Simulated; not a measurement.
## Run report: P$_{2}$, single-point calculation

System: P$_{2}$.
Method: SVWN5/6-31G*, RKS.

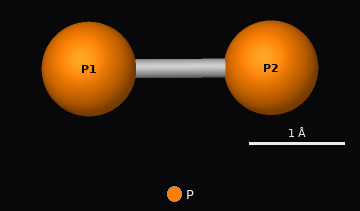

*The structure as given in the input (ball-and-stick view, seen at an oblique angle; atoms are numbered from 1 in the order of the input).*

Bond lengths as drawn: P–P 1.92 Å.

### Input file
```yaml
crystal:
  periodic: [false, false, false]
  atoms:
    - {symbol: P, position_ang: [-0.066250, -1.394070, -0.601450]}
    - {symbol: P, position_ang: [0.157820, -1.923740, 1.232350]}
basis:
  gaussian:
    orbitals: "6-31G*"
    ghost_atoms: [{symbol: H, position_ang: [-0.086100, 4.151270, -0.687220]}, {symbol: H, position_ang: [-0.121400, 3.367290, -0.742480]}]
hamiltonian:
  xc: {name: SVWN5}
```

Run as:
```bash
dft run run.yaml --threads 1 --pin off --max-ram 2610MiB --events-out events.jsonl --progress --plain --runs-dir runs
```

### What the program printed
```
Functional definition: SVWN5
  name "SVWN5"
  exchange = slater_x
  correlation = vwn5_c
494 factors; their error is unknown
mean field evaluation 1: about -18506.9748 eV, gradient 1.5e1 eV
mean field evaluation 2: about -18506.9987 eV, gradient 1.5e1 eV
mean field evaluation 4: about -18507.7974 eV, gradient 1.1e-1 eV
mean field evaluation 8: about -18507.7807 eV, gradient 7.3e-2 eV
mean field -18507.78071122 eV, -680.1483961130 hartree, gradient 7.6e-6 eV, S^2 0.000000; 0 other end points of the search recorded, 0 dependent functions left out
reference -18507.78073339 eV, -680.1483969279 hartree; 15, 15 occupied and 27, 27 virtual orbitals, 494 factors
Total energy: -18507.78073339 eV, -680.1483969279 hartree
```

### Summary

- outcome: converged
- total energy: −680.148397 hartree
- basis functions: 42
- SCF solution under orbital rotations: stable
- hardware: 1 thread of Intel Xeon @ 2.70GHz, 189 GiB of memory available, shared host
- peak memory: 0.084 GiB

Timing: the run behind this (2 atoms in its input) took 0.32 s (wall time) on one thread of Intel Xeon at 2.7 GHz. The machine was shared with other jobs. The program was a development build.
